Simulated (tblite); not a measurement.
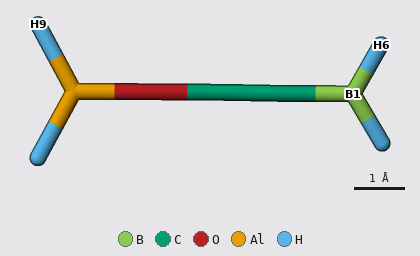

**Figure 1.** The structure (stick view, seen on its broad side; atoms are numbered from 1 in the order of the input). Sticks mark near contacts.

**Run report: C2H4AlBO, energy and gradient calculation**

The run: energy and gradient calculation of C2H4AlBO, SMILES BC#C[O][AlH2]. Method and program: GFN1-xTB, U-SCC (tblite 0.8.0).

The geometry comes from this level: GFN2-xTB.

## Input file (job.py)
```python
"""GFN1-xTB energy and gradient"""
import json
import numpy as np
from tblite.interface import Calculator

symbols = ["B", "C", "C", "O", "Al", "H", "H", "H", "H"]
numbers = np.array([5, 6, 6, 8, 13, 1, 1, 1, 1])
positions = np.array([  # bohr
    [-4.100044, 3.275009, 0.965461],
    [-1.934380, 1.555301, 0.451815],
    [-0.183266, 0.136892, 0.054008],
    [1.683481, -1.353195, -0.391608],
    [4.097474, -3.270606, -0.967086],
    [-5.604833, 2.711757, 2.485349],
    [-4.272916, 5.175317, -0.152879],
    [6.263762, -2.303954, -2.621787],
    [4.050704, -5.926502, 0.176746],
])

calculator = Calculator("GFN1-xTB", numbers, positions, charge=0, uhf=0)
calculator.set("verbosity", 0)
calculator.set("accuracy", 0.1)
calculator.add("spin-polarization", 1.0)
wfn = calculator.singlepoint()

print(f"E(total): {wfn.get('energy') * 27.211386:.8f} eV")
eps = np.atleast_2d(wfn.get("orbital-energies")) * 27.211386
occ = np.atleast_2d(wfn.get("orbital-occupations"))
filled = occ.sum(axis=0) if eps.shape[0] == 1 else occ[0]
homo = np.nonzero(filled > 0.5)[0].max()
print(f"HOMO {eps[0, homo]:.4f} eV")
if homo + 1 < eps.shape[1]:
    print(f"LUMO {eps[0, homo + 1]:.4f} eV, gap {eps[0, homo + 1] - eps[0, homo]:.4f} eV")
mu = wfn.get("dipole") * 2.541746
print(f"|mu|: {np.linalg.norm(mu):.4f} D, components " + " ".join(f"{c:.4f}" for c in mu))
q = wfn.get("charges")
g = wfn.get("gradient")
print("atom     charge      dE/dx        dE/dy        dE/dz   (Eh/bohr)")
for i, s in enumerate(symbols):
    print(f"{s:<2}{i + 1:<3} {q[i]:9.4f} {g[i, 0]:12.7f} {g[i, 1]:12.7f} {g[i, 2]:12.7f}")
print(f"gradient norm {np.linalg.norm(g):.6f} Eh/bohr")
out = {k: np.asarray(wfn.get(k)).tolist() for k in ("energy", "gradient", "charges", "dipole", "orbital-energies", "orbital-occupations")}
out.update(symbols=symbols, positions=(positions * 0.529177210903).tolist())
json.dump(out, open("results.json", "w"))
```

Run as:
```bash
python job.py
```

## What the program printed
```
E(total): -373.77555305 eV
HOMO -10.8443 eV
LUMO -7.4617 eV, gap 3.3826 eV
|mu|: 3.3743 D, components 2.5915 -2.0768 -0.5970
atom     charge      dE/dx        dE/dy        dE/dz   (Eh/bohr)
B 1      0.2018   -0.0093318    0.0071890    0.0021377
C 2     -0.2594    0.0054356   -0.0040775   -0.0014596
C 3      0.2953    0.0032938   -0.0028700   -0.0004059
O 4     -0.4157    0.0077092   -0.0060232   -0.0020505
Al5      0.5334   -0.0237331    0.0189192    0.0057337
H 6     -0.0861    0.0056523    0.0008021   -0.0049199
H 7     -0.0861    0.0017347   -0.0065539    0.0032258
H 8     -0.0915    0.0050589   -0.0029387   -0.0018033
H 9     -0.0915    0.0041804   -0.0044470   -0.0004580
gradient norm 0.038118 Eh/bohr
```

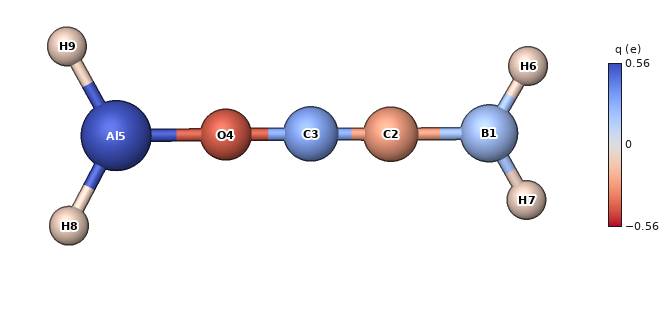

**Figure 2.** Mulliken charges, as the colour of each atom (ball-and-stick view, seen on its broad side; atoms are numbered from 1 in the order of the input). By element: B +0.20, C −0.26 to +0.30, O −0.42, Al +0.53 and H −0.09 e.

## Results in brief

```tsv
quantity	value
outcome	converged
total energy	−13.735998 hartree
basis functions	33
largest force	1.588 eV/Å
HOMO	−10.84 eV
LUMO	−7.46 eV
dipole moment	3.37 D
hardware	1 thread of Intel Xeon @ 2.50GHz (Skylake/Cascade Lake), 189 GiB of memory available, shared host
peak memory	0.067 GiB
```

Cost: the tblite run behind this (9 atoms in its input) took 0.36 s of wall time on one thread of Intel Xeon at 2.5 GHz (Skylake/Cascade Lake). The machine was shared, so the time is rough.
